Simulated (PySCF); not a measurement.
**C6H16F4N2Ti (SMILES C[N]1(C)CC[N](C)(C)->[Ti]<-1([F])([F])([F])[F]): density, localisation and related maps**

```xyz
29

Ti   -1.2252   -1.2231   -0.0109
F    -0.9793   -0.9239    1.7502
F    -0.9101   -0.9621   -1.7671
N     1.1022   -0.9881   -0.0141
C     1.6658   -1.3369    1.2904
C     1.6593   -1.8802   -1.0332
C     1.3523    0.4158   -0.3598
C     0.4118    1.3530    0.3710
N    -0.9903    1.1064    0.0169
C    -1.3333    1.6807   -1.2840
C    -1.8867    1.6537    1.0375
H     2.7695   -1.2724    1.2659
H     1.3682   -2.3628    1.5439
H     1.2701   -0.6813    2.0725
H     2.7564   -1.7640   -1.1041
H     1.1933   -1.6601   -2.0004
H     1.4189   -2.9173   -0.7661
H     1.2156    0.5202   -1.4453
H     2.4013    0.6910   -0.1380
H     0.6891    2.4030    0.1565
H     0.5107    1.2105    1.4562
H    -1.2672    2.7842   -1.2511
H    -2.3585    1.3868   -1.5441
H    -0.6746    1.2906   -2.0664
H    -1.7647    2.7492    1.1249
H    -2.9232    1.4241    0.7592
H    -1.6762    1.1727    1.9994
F    -2.9619   -0.9521   -0.0509
F    -0.9530   -2.9600    0.0216
```

Geometry: PBE0-D3(BJ)/def2-SVP.

These are results of PySCF 2.14.0, CAM-B3LYP/def2-SVPD, SCF density, gas phase, not measurements.

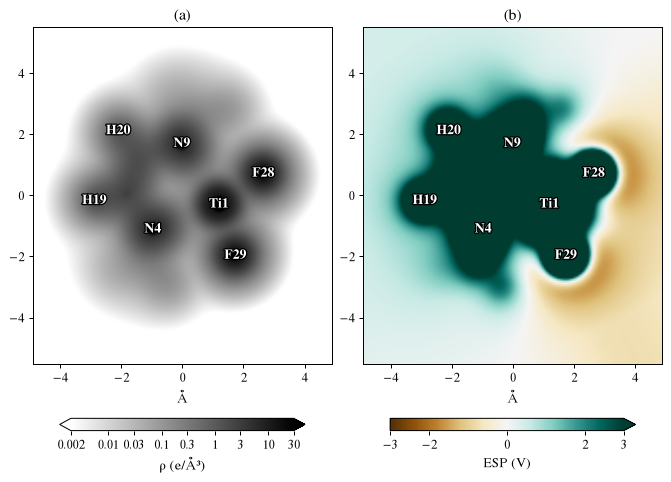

Figure 1. (a) electron density; (b) electrostatic potential on the plane of atoms N4, Ti1 and F29.

Q: Read the bonding off the picture.

A: The plane passes through Ti, N, H and F nuclei.
Ti–F (1.76 Å): ρ is about 1.1 e/Å³ halfway.
Ti–N (2.34 Å): the density is about 0.34 e/Å³ at the midpoint.
In this plane, outside the dense part of the molecule, the potential is most negative (−1.6 V) near F28 and F29.

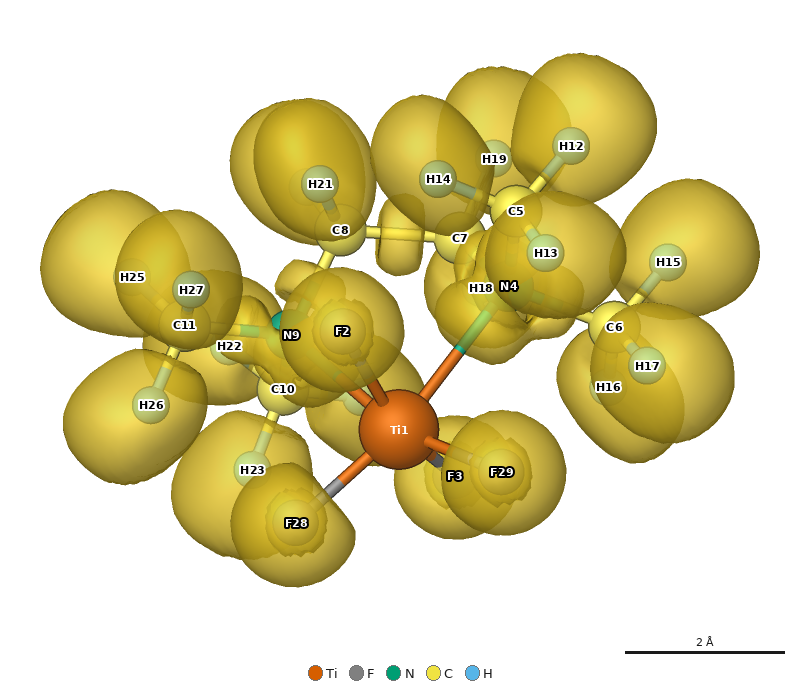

Figure 2. Isosurface of the ELF at 0.75 (yellow), seen at a tilt. Core shells and regions of very low density are left out.

Q: What do the ELF domains correspond to?

A: At this value the surface marks out one region between bonded C–C atoms (shared pairs), 16 regions around hydrogen nuclei, two regions on N in which the atom's valence shell and bonds are merged and four regions wrapped around F (the valence shell of each). Along the contacts the grid gives the following. C–N (1.46 Å): the ELF peaks at about 0.95 between the atoms; a covalent bond. C–C (1.52 Å): the ELF peaks at about 0.95 between the atoms, as expected for a shared electron pair.

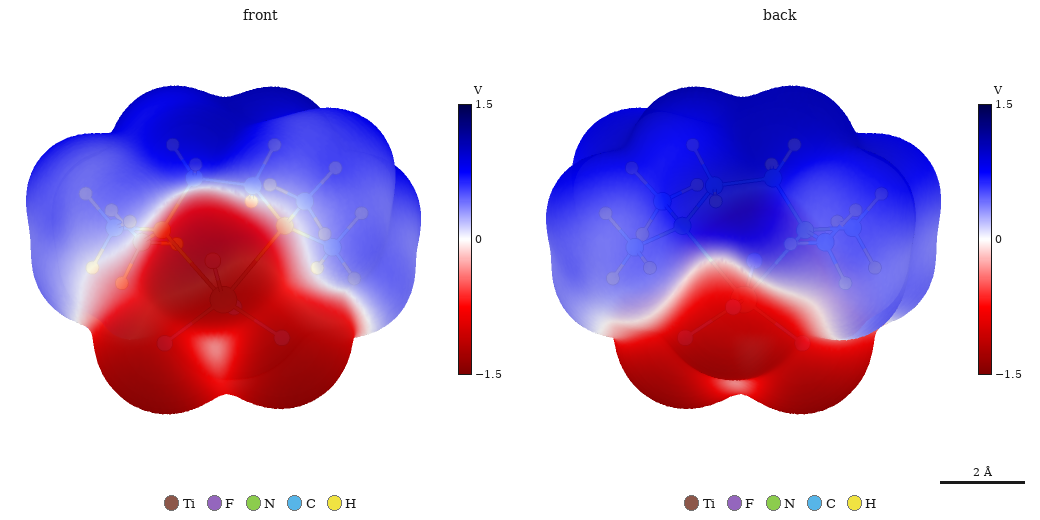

Figure 3. The electrostatic potential painted on the density surface at 0.001 e/bohr³, seen from the front and from behind; red is negative and blue positive.

Q: Where is the surface potential most negative and most positive?

A: The most negative region (about −1.4 V) lies over F2, F3, F28 and F29, the most positive (about +1.0 V) over the C and H atoms.

Q: What dipole moment does the calculation give?

A: Its dipole moment is 6.48 D.

The TDDFT CAM-B3LYP/def2-SVPD run behind this (29 atoms in its input) needed 4.8 min of wall time on 2 threads of Intel Xeon Platinum 8488C, with a peak memory of 4.1 GiB. The host was shared with other jobs.
